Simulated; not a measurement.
# H₂ on a two-dimensional sheet of PtS₂ of the 1H type: a line through a two-coordinate scan, part 3 of 3

One line of a two-coordinate grid on H₂ on a two-dimensional sheet of PtS₂ of the 1H type (12 atoms of substrate and one adsorbate in a 2 × 2 cell): height of the H2 axis above the plane of S5 is varied, at distance H13-H14 = 0.919 Å.

DFT PBE+D3(BJ), scalar-relativistic, plane waves, PAW.

**9. Grid point (0.919 Å, 2.60 Å)**

The input, input.yaml:

```yaml
crystal:
  lattice:
    - [6.8569277558, 0.0, 0.0]
    - [-3.4284638779, 5.9382736284, 0.0]
    - [0.0, 0.0, 20.8345022645]
  atoms:
    - { symbol: Pt, position: [0.0, 0.0, 0.2600134653] }
    - { symbol: Pt, position: [0.0, 0.5, 0.2600134653] }
    - { symbol: Pt, position: [0.5, 0.0, 0.2600134653] }
    - { symbol: Pt, position: [0.5, 0.5, 0.2600134653] }
    - { symbol: S, position: [0.1666666667, 0.3333333333, 0.3280377029] }
    - { symbol: S, position: [0.1666666667, 0.8333333333, 0.3280377029] }
    - { symbol: S, position: [0.6666666667, 0.3333333333, 0.3280377029] }
    - { symbol: S, position: [0.6666666667, 0.8333333333, 0.3280377029] }
    - { symbol: S, position: [0.1666666667, 0.3333333333, 0.1919892277] }
    - { symbol: S, position: [0.1666666667, 0.8333333333, 0.1919892277] }
    - { symbol: S, position: [0.6666666667, 0.3333333333, 0.1919892277] }
    - { symbol: S, position: [0.6666666667, 0.8333333333, 0.1919892277] }
    - { symbol: H, position: [0.7946436376, 0.7053563624, 0.452830701] }
    - { symbol: H, position: [0.8720230291, 0.6279769709, 0.452830701] }
basis:
  ecutwfc: 420
kpoints:
  mp_grid: { grid: [6, 6, 1] }
hamiltonian:
  xc: pbe
  pseudopotentials: { kind: paw, paw: { folder: soft_1 } }
  dispersion: d3bj
scf:
  occupations: { method: gaussian, width: 0.1 }
output:
  forces: true
  eigenvalues: true
efield:
  axis: 3
  dipole_correction: true
  ramp_width: 0.04
```

Launch:

```bash
$ dft run input.yaml --threads 2 --pin off --max-ram 6144MiB --backend cpu --events-out ev --progress --plain --runs-dir out
```

The program printed (excerpt; [...] marks lines left out):

```text
[...]
SCF converged after 9 iterations
Free energy (F): -57347.451692 eV
[...]
E sigma→0 (E₀):  -57347.436609 eV
Entropy (-TS):   -0.030166 eV (-2.155 meV/atom)
Fermi energy:    -0.848522 eV
Dipole field:    D = 0.002788 V/Å  (p = 0.013073 e·Å, saw-weighted, corrected)
Work function:   Φ+ = 5.1235 eV   Φ− = 5.1816 eV
[...]
  atom   2  Pt     0.01810183    -0.01045110     0.03025512
  atom   3  Pt     0.00096124    -0.00055497     0.06518838
  atom   4  Pt    -0.02356637    -0.01090955     0.02955843
  atom   5  S     -0.00437017     0.00252312    -0.01745162
  atom   6  S      0.10450360     0.05121236    -0.07541111
  atom   7  S      0.00790059    -0.11610895    -0.07541111
  atom   8  S     -0.10015826     0.05782640    -0.06922914
[...]
--- Band table (eV; the first three rows and the last of 13) ---
[...]
```

It took 16 s on 2 threads of Intel Xeon 6975P-C (Granite Rapids), shared host; peak memory 1.4 GiB.

From the log: work function 5.12 eV (top face), 5.18 eV (bottom face); dipole along +c 0.013 e·Å per cell.

**10. Point (0.919 Å, 3.00 Å)**

Changes to input.yaml since step 9:

```diff
@@ -18,4 +18,4 @@
     - { symbol: S, position: [0.6666666667, 0.8333333333, 0.1919892277] }
-    - { symbol: H, position: [0.7946436376, 0.7053563624, 0.452830701] }
-    - { symbol: H, position: [0.8720230291, 0.6279769709, 0.452830701] }
+    - { symbol: H, position: [0.7946436376, 0.7053563624, 0.4720296237] }
+    - { symbol: H, position: [0.8720230291, 0.6279769709, 0.4720296237] }
 basis:
@@ -33,2 +33,6 @@
   eigenvalues: true
+  write_density: true
+  write_potential: true
+  elf: true
+  volumetric_format: npy
 efield:
```

Launch:

```bash
$ dft run input.yaml --threads 2 --pin off --max-ram 6144MiB --backend cpu --events-out ev --progress --plain --runs-dir out
```

The program printed:

```text
Warning: RAYON_NUM_THREADS=2 ignored (pool sized by the plan → 2); use --threads N
Engine: dft, x86_64-unknown-linux-gnu
Pseudopotentials: kind: paw
Pseudopotential: Pt, paw, valence charge 18, recommended cutoff 420 eV (normal), <dir>
Pseudopotential: S, paw, valence charge 6, recommended cutoff 420 eV (normal), <dir>
Pseudopotential: H, paw, valence charge 1, recommended cutoff 420 eV (normal), <dir>
Functional definition: PBE
  parameter kappa = 0.804
  parameter beta = 0.06672455060314922
  exchange = pbe_x(kappa = kappa, mu = beta*pi^2/3)
  correlation = pbe_c(beta = beta)
Crystal: 14 atoms, lattice volume = 848.346 Å³
Basis set: ecut = 420 eV, 16605 PW (Γ), exchange–correlation on 96×96×288 points (8 copies of the dense FFT grid, shifted against one another)
Bands: 75, of which v1, the nominal top of the filled ones, is band 61 counted from 1 (60 counted from 0)
Symmetry: 2 space group operations
Space group: Cm (ITA 8), of the structure as read, at distance tolerance 9.5e-5 Å
k-points: 13 of 36 (time reversal used)
Non-local potential: Pt, projectors of the file, l = 0: 3, l = 1: 2, l = 2: 2, l = 3: 1
Non-local potential: S, projectors of the file, l = 0: 2, l = 1: 2, l = 2: 1
Non-local potential: H, projectors of the file, l = 0: 2, l = 1: 1
PAW form: soft (Blöchl's): semilocal exchange-correlation on the pseudo side does not see the compensation charge
PAW one-centre angular grid: Pt, 590 points (default); XC on 64 Gauss nodes
PAW one-centre angular grid: S, 110 points (default); XC on 64 Gauss nodes
PAW one-centre angular grid: H, 110 points (default); XC on 64 Gauss nodes
Initial wavefunctions: pseudopotential atomic-orbital guess
Functional: x = pbe(κ = 0.804, μ = 0.2195149727645171), c = pbe(β = 0.06672455060314922)
SCF iter   1: F=—  HF=-57352.003226 eV  |F-HF|=—  |Δ(HF+E_count)|=         —  Δρ=4.83e-2  dr2=2.63e1  ethr=3.10e-3  p=-0.000 e·Å  D=-1.28e-7 V/Å  ΔV_dip=0.00 eV  dr2_dipole=4.52e-4  V_vac-E_F(+/−)=4.70/4.70 eV  ⟨swp⟩=9.4  Hψ=5038  notcnv=0
efield: sawtooth ramp at fractional position 0.8120 (placed from the atoms, in the widest stretch of the axis that holds none; the zero of the levels goes with the place), width 0.0400; the density the first Hamiltonian is built on has a dipole p = -0.000 e·Å; the dipole correction subtracts the counter field D = -1.28e-7 V/Å, which shifts the + side's vacuum level by +0.00 eV against the − side's; the planar-averaged density in the ramp window peaks in size at 6.4e-6 e/Å³
preconditioner: auto → LDOS  [metal: Δε(μ)=0.031 eV  Ē_g=8.043 eV  σ=0.100 eV  W_gap=0.17  n_scr=108 (ndim 8)  ℏωp=12.1 eV  f_vac=0.659  D(μ)=9.41/eV (n_scr^D=50)  β→1.0]
SCF iter   2: F=—  HF=-57348.113987 eV  |F-HF|=—  |Δ(HF+E_count)|=    3.89e0  Δρ=1.45e-2  dr2=2.08e0  ethr=3.10e-3  p=0.026 e·Å  D=5.59e-3 V/Å  ΔV_dip=-0.12 eV  dr2_dipole=9.13e-5  V_vac-E_F(+/−)=4.82/4.93 eV  ⟨swp⟩=3.0  Hψ=2756  notcnv=0  defer=78
SCF iter   3: F=—  HF=-57347.716799 eV  |F-HF|=—  |Δ(HF+E_count)|=   3.97e-1  Δρ=8.02e-3  dr2=7.40e-1  ethr=1.70e-3  p=-0.001 e·Å  D=-1.93e-4 V/Å  ΔV_dip=0.00 eV  dr2_dipole=3.73e-5  V_vac-E_F(+/−)=5.20/5.19 eV  ⟨swp⟩=3.0  Hψ=2064  notcnv=0  defer=78
SCF iter   4: F=—  HF=-57347.466877 eV  |F-HF|=—  |Δ(HF+E_count)|=   2.50e-1  Δρ=1.10e-3  dr2=2.36e-2  ethr=6.07e-4  p=0.001 e·Å  D=3.17e-4 V/Å  ΔV_dip=-0.01 eV  dr2_dipole=1.33e-5  V_vac-E_F(+/−)=5.12/5.13 eV  ⟨swp⟩=4.0  Hψ=2371  notcnv=0  defer=78
SCF iter   5: F=—  HF=-57347.463525 eV  |F-HF|=—  |Δ(HF+E_count)|=   3.35e-3  Δρ=2.09e-4  dr2=2.78e-4  ethr=1.94e-5  p=0.004 e·Å  D=8.91e-4 V/Å  ΔV_dip=-0.02 eV  dr2_dipole=2.40e-7  V_vac-E_F(+/−)=5.15/5.17 eV  ⟨swp⟩=2.4  Hψ=1531  notcnv=0  defer=78
SCF iter   6: F=—  HF=-57347.463829 eV  |F-HF|=—  |Δ(HF+E_count)|=   3.04e-4  Δρ=5.15e-5  dr2=2.13e-5  ethr=2.28e-7  p=0.006 e·Å  D=1.21e-3 V/Å  ΔV_dip=-0.03 eV  dr2_dipole=8.62e-8  V_vac-E_F(+/−)=5.15/5.18 eV  ⟨swp⟩=3.3  Hψ=2153  notcnv=0  defer=78
SCF iter   7: F=—  HF=-57347.463664 eV  |F-HF|=—  |Δ(HF+E_count)|=   1.64e-4  Δρ=1.01e-5  dr2=1.55e-6  ethr=1.74e-8  p=0.006 e·Å  D=1.28e-3 V/Å  ΔV_dip=-0.03 eV  dr2_dipole=1.09e-8  V_vac-E_F(+/−)=5.15/5.18 eV  ⟨swp⟩=2.8  Hψ=1880  notcnv=0  defer=78
SCF iter   8: F=—  HF=-57347.463666 eV  |F-HF|=—  |Δ(HF+E_count)|=   1.92e-6  Δρ=5.97e-6  dr2=6.74e-7  ethr=1.27e-9  p=0.006 e·Å  D=1.29e-3 V/Å  ΔV_dip=-0.03 eV  dr2_dipole=6.36e-10  V_vac-E_F(+/−)=5.15/5.18 eV  ⟨swp⟩=3.0  Hψ=1982  notcnv=0  defer=78
SCF iter   9: F=-57347.463666 eV  HF=-57347.463666 eV  |F-HF|=2.00e-7  |Δ(HF+E_count)|=   2.14e-7  Δρ=1.77e-6  dr2=2.65e-8  ethr=8.20e-11  p=0.006 e·Å  D=1.29e-3 V/Å  ΔV_dip=-0.03 eV  dr2_dipole=1.98e-11  V_vac-E_F(+/−)=5.15/5.18 eV  ⟨swp⟩=24.2  Hψ=9674  notcnv=0
SCF 1 converged in 9 iterations: F = -57347.463666 eV  dr2 = 2.65e-8
WARN: The output density's exchange-correlation potential varies sharply where the density is thin. Do not read a vacuum level from v_tot or v_xc, or from such a field of the output density. On a cell that repeats whose density bears no net charge and no dipole along the vacuum's axis use v_es (v_loc + v_h of the components); under efield.dipole_correction with no amplitude use v_es + v_field, which holds any external_charges[].barrier, or the levels of the report's work_function block, which leave it out; under a non-zero efield.amplitude the vacuum is tilted and has no level; on a cell that repeats and bears such a dipole with no correction it is tilted too, and efield.dipole_correction with no amplitude gives each side of its ramp a level where efield: is served; in a cell that repeats whose density bears a net charge (total_charge, or a fill off its count) it is curved and has none; of a slab under crystal.periodic whose density bears no net charge use v_es, which has a level on each side, short of where the two are joined; of another it falls or rises all the way out and has none; of a slab beside external_charges read slab_vacuum_level instead, which it has where they leave it neutral. The grid or the basis barely resolves most such structure, and the values can differ between equally converged runs; as a rule a tighter scf.convergence.dr2_threshold does not remove it. Where the density itself ripples (under the LDA too) a higher basis.ecutwfc lessens it. The files hold the spikes' plane waves up to the density's cutoff. Files: v_tot_of_output_density and the like, and their columns of v_z.tsv (output.write_potential); v_xc_of_output_density and the like, and their columns of v_comp_z.tsv (output.write_potential_components). Measured: with its Gaussian average of σ = 0.25 Å subtracted twice, the exchange-correlation potential is over 0.1 eV at 348 of the grid points where the equally averaged density (valence and model cores) is under 1e-3 e/Å³, and 0.479 eV at the most among them, at an averaged density of 9.7e-4 e/Å³. The input density's (outcome.potential() and, of a run that writes arrays, v_tot and v_xc) is over 0.1 eV, so measured, at 945 points of its own thin density, 0.478 eV at the most. See output.write_potential in the manual, Limitations
SCF converged after 9 iterations
Free energy (F): -57347.463666 eV
Harris-Foulkes:  -57347.463666 eV  (|F-HF|=2.00e-7)
Internal energy: -57347.433911 eV  (E = F + TS)
E sigma→0 (E₀):  -57347.448789 eV
Entropy (-TS):   -0.029755 eV (-2.125 meV/atom)
Fermi energy:    -0.863578 eV
Dipole field:    D = 0.001292 V/Å  (p = 0.006057 e·Å, saw-weighted, corrected)
Work function:   Φ+ = 5.1551 eV   Φ− = 5.1820 eV
Levels:          The Fermi level and band energies are counted from a zero that moves with the ramp; work functions are not
--- Per-component energies (eV) ---
  E_band       = -2691.105169
  E_kinetic    = 3239.967275
  E_local      = -86152.014030  (includes V_loc(G=0)·N_el)
  E_nonlocal   = 1093.846434
  E_hartree    = 41115.190858
  E_xc         = -1647.081846
  E_vxc        = -1755.270937  (∫ρ·V_xc dr)
  E_paw        = -42804.046410  (= ΣΔE_a)
  E_vpaw       = -1348.273917  (= ΣTr[D̂ρ^β])
  E_aug_tail   = 0.002674  (compensation charges beyond the density's cutoff)
  E_efield     = 0.000004  (sawtooth field / dipole correction)
  E_vefield    = 0.225019  (∫n·V_field dr)
  E_ewald      = 27810.203751
  E_disp       = -3.502619  (pairwise vdW)
  E_smearing   = -0.029755  (= −TS)
  E_closure    = 0.000000  (closes the sum)
  Σ components = -57347.463666   (vs F -57347.463666, Δ=0.00e0)
--- Forces (eV/Å), atoms counted from 1 ---
  atom   1  Pt    -0.00140932     0.01152367     0.01097777
  atom   2  Pt     0.00801644    -0.00462829     0.01275508
  atom   3  Pt     0.00075983    -0.00043869     0.02891113
  atom   4  Pt    -0.01068445    -0.00454133     0.01097777
  atom   5  S     -0.00342499     0.00197742    -0.01537794
  atom   6  S      0.03840647     0.01606798    -0.03243668
  atom   7  S      0.00528796    -0.04129497    -0.03243668
  atom   8  S     -0.03640606     0.02101905    -0.02845658
  atom   9  S      0.00067160    -0.00038775     0.02286789
  atom  10  S      0.00221162     0.00129505     0.01003500
  atom  11  S     -0.00001574    -0.00256285     0.01003500
  atom  12  S     -0.00120671     0.00069669     0.00836012
  atom  13  H      2.95969064    -1.70877819    -0.00436906
  atom  14  H     -2.96189852     1.71005291    -0.00183088
  max |Σ_I F_I| component: 1.19e-5 eV/Å
--- Band table (eV; the first three rows and the last of 13) ---
  k-point 0: bands = ["-100.1529", "-100.1373", "-100.1357", "-100.1354", "-54.5714", "-54.5551", "-54.5522", "-54.5512", "-54.1892", "-54.1892", "-54.1822", "-54.1635", "-54.1633", "-54.1579", "-54.1519", "-54.1518", "-16.1138", "-14.7479", "-14.7477", "-14.7445", "-14.2057", "-13.7433", "-13.7427", "-13.7402", "-7.9518", "-7.9477", "-7.9476", "-7.6433", "-6.4673", "-6.4667", "-6.4654", "-6.4499", "-6.4495", "-6.4472", "-6.4319", "-6.4300", "-6.4293", "-6.2643", "-6.2643", "-5.5416", "-5.5416", "-5.4167", "-4.5246", "-4.5243", "-4.5228", "-3.8737", "-3.8717", "-3.8697", "-3.6858", "-3.6846", "-3.6718", "-3.3489", "-2.8097", "-2.8092", "-2.8080", "-2.6811", "-2.4376", "-2.4372", "-2.4353", "-0.5144", "-0.5144", "-0.1409", "-0.1408", "0.1983", "0.2095", "0.2166", "0.5266", "0.5278", "0.5294", "2.3957", "2.6534", "2.6599", "2.6661", "3.8888", "4.0142"]
  k-point 1: bands = ["-100.1529", "-100.1373", "-100.1357", "-100.1354", "-54.5714", "-54.5550", "-54.5522", "-54.5514", "-54.1883", "-54.1875", "-54.1808", "-54.1646", "-54.1634", "-54.1584", "-54.1538", "-54.1524", "-16.0370", "-14.8584", "-14.7523", "-14.7500", "-14.1779", "-13.7770", "-13.7405", "-13.7383", "-7.8600", "-7.8537", "-7.8519", "-7.5624", "-6.8679", "-6.8660", "-6.4059", "-6.3988", "-6.3971", "-6.3959", "-6.3854", "-6.3735", "-6.1835", "-5.9896", "-5.9889", "-5.6237", "-5.6166", "-5.4054", "-4.7206", "-4.6034", "-4.6031", "-4.1762", "-4.1274", "-4.1270", "-3.6923", "-3.6848", "-3.5764", "-3.4432", "-3.0447", "-3.0424", "-2.5961", "-2.4435", "-2.2243", "-2.0621", "-2.0599", "-0.7247", "-0.4238", "-0.4118", "-0.2890", "0.0407", "0.0678", "0.0750", "0.4619", "0.4688", "0.4757", "2.7856", "2.8947", "2.9038", "2.9143", "3.9380", "4.0470"]
  k-point 2: bands = ["-100.1529", "-100.1373", "-100.1357", "-100.1355", "-54.5713", "-54.5547", "-54.5522", "-54.5516", "-54.1864", "-54.1831", "-54.1773", "-54.1672", "-54.1637", "-54.1591", "-54.1588", "-54.1536", "-15.8188", "-15.1443", "-14.7611", "-14.7588", "-14.0999", "-13.8691", "-13.7352", "-13.7330", "-7.6367", "-7.6341", "-7.6231", "-7.3699", "-7.1417", "-7.1395", "-6.6126", "-6.4182", "-6.2874", "-6.2869", "-6.2553", "-6.2459", "-5.9487", "-5.8106", "-5.8080", "-5.5945", "-5.5878", "-5.3852", "-5.1424", "-5.0072", "-5.0051", "-4.4095", "-4.4091", "-4.3847", "-3.7299", "-3.7037", "-3.6996", "-3.2725", "-3.1759", "-3.1721", "-2.5331", "-1.9044", "-1.7478", "-1.6959", "-1.6913", "-1.0148", "-0.9254", "-0.6778", "-0.3777", "-0.2897", "-0.2846", "-0.1948", "0.3200", "0.4504", "0.4620", "3.4364", "3.4904", "3.5215", "3.5865", "3.9469", "4.3614"]
  k-point 12: bands = ["-100.1529", "-100.1372", "-100.1358", "-100.1354", "-54.5713", "-54.5540", "-54.5533", "-54.5512", "-54.1854", "-54.1798", "-54.1757", "-54.1661", "-54.1653", "-54.1634", "-54.1595", "-54.1539", "-15.4991", "-15.4969", "-14.7653", "-14.7633", "-13.9886", "-13.9874", "-13.7321", "-13.7307", "-7.5106", "-7.5077", "-7.3589", "-7.3538", "-7.2379", "-7.2351", "-6.6419", "-6.6365", "-6.1748", "-6.1687", "-6.0461", "-6.0404", "-6.0396", "-6.0266", "-5.5873", "-5.5830", "-5.4653", "-5.4212", "-5.3575", "-5.3471", "-5.3285", "-4.4659", "-4.4646", "-4.1380", "-4.1314", "-3.7094", "-3.7072", "-3.2105", "-3.2052", "-2.8438", "-2.8298", "-1.5647", "-1.5604", "-1.4274", "-1.4149", "-1.1984", "-1.1958", "-0.8532", "-0.8327", "-0.4743", "-0.4692", "0.0795", "0.0824", "0.4669", "0.4707", "3.4220", "3.9024", "3.9207", "4.1003", "4.1454", "4.7362"]
```

It took 23 s on 2 threads of Intel Xeon 6975P-C (Granite Rapids), shared host; peak memory 1.5 GiB.

From the log: work function 5.16 eV (top face), 5.18 eV (bottom face); dipole along +c 0.006 e·Å per cell.

**11. Grid point (0.919 Å, 3.60 Å)**

Changes to input.yaml since step 10:

```diff
@@ -18,4 +18,4 @@
     - { symbol: S, position: [0.6666666667, 0.8333333333, 0.1919892277] }
-    - { symbol: H, position: [0.7946436376, 0.7053563624, 0.4720296237] }
-    - { symbol: H, position: [0.8720230291, 0.6279769709, 0.4720296237] }
+    - { symbol: H, position: [0.7946436376, 0.7053563624, 0.5008280079] }
+    - { symbol: H, position: [0.8720230291, 0.6279769709, 0.5008280079] }
 basis:
@@ -33,6 +33,2 @@
   eigenvalues: true
-  write_density: true
-  write_potential: true
-  elf: true
-  volumetric_format: npy
 efield:
```

Launch:

```bash
$ dft run input.yaml --threads 2 --pin off --max-ram 6144MiB --backend cpu --events-out ev --progress --plain --runs-dir out
```

The program printed (excerpt; [...] marks lines left out):

```text
[...]
SCF converged after 9 iterations
Free energy (F): -57347.446802 eV
[...]
E sigma→0 (E₀):  -57347.432035 eV
Entropy (-TS):   -0.029536 eV (-2.110 meV/atom)
Fermi energy:    -0.873689 eV
Dipole field:    D = 0.000305 V/Å  (p = 0.001431 e·Å, saw-weighted, corrected)
Work function:   Φ+ = 5.1760 eV   Φ− = 5.1824 eV
[...]
  atom   2  Pt     0.00229294    -0.00132383     0.00480829
  atom   3  Pt     0.00037633    -0.00021727     0.00949882
  atom   4  Pt    -0.00306819    -0.00109918     0.00347006
  atom   5  S     -0.00211070     0.00121861    -0.01528577
  atom   6  S      0.00777557     0.00133322    -0.01445333
  atom   7  S      0.00273318    -0.00740046    -0.01445333
  atom   8  S     -0.00712215     0.00411197    -0.01218031
[...]
--- Band table (eV; the first three rows and the last of 13) ---
[...]
```

Wall time 17 s (2 threads of Intel Xeon 6975P-C (Granite Rapids), shared host); peak memory 1.4 GiB.

This gives work function 5.18 eV.

**12. The line in numbers**

What follows sums up all 3 parts.

```
height of the H2 axis above the plane of S5 (Å)  step  energy (eV)  slope (eV per Å)  work function of the top face (eV)  dipole moment (e·Å)
                                           0.45     3         1.23             −1.70                                4.93                0.077
                                           0.77     4         0.80             −1.04                                4.85                0.092
                                           1.09     5         0.53             −0.69                                4.82                0.095
                                           1.41     –         0.35             −0.47                                4.85                0.083
                                           1.73     7         0.21             −0.37                                4.93                0.060
                                           2.05     8         0.11             −0.28                                5.02                0.036
                                           2.60     9        0.012             −0.08                                5.12                0.013
                                           3.00    10         0.00              0.01                                5.16                0.006
                                           3.60    11        0.017              0.04                                5.18                0.001
```

Energies count from the lowest point of the line. Rows without a step come from runs not printed here or follow by symmetry. Slopes come from the forces (and the stress, where the cell changes), not from differences of energies.

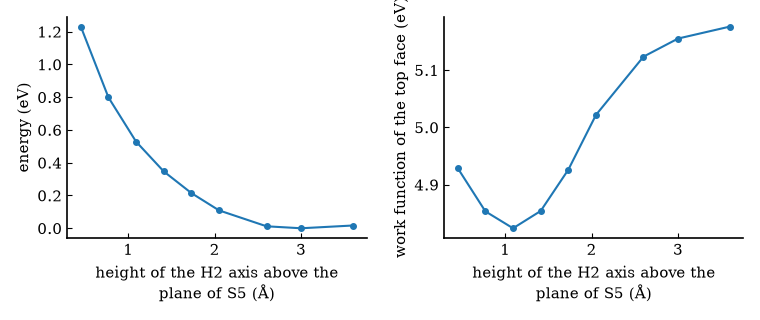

Energy and work function of the top face along the line.

| run | outcome |
| --- | --- |
| step 6, run with preconditioner resta (against step 5) | 0.0 meV/atom |

In words: The lowest point computed on the line is at 3.00 Å. A fit to energies and slopes at the lowest point and its two neighbours puts the minimum at 2.955 Å, with a curvature of about 0.14 eV per Å². The highest point computed, at 0.45 Å, lies 1.23 eV above the lowest. This is one cut through a surface in two coordinates; the map's lowest point lies off it. The runs have no spin polarisation; an open-shell atom or a torn bond's fragment regains its moment more than about 2.3 Å from its partners, so points where that holds lie too high, by up to some tenths of an eV; an intact closed-shell molecule is not affected. Spin-orbit coupling is left out for Pt.
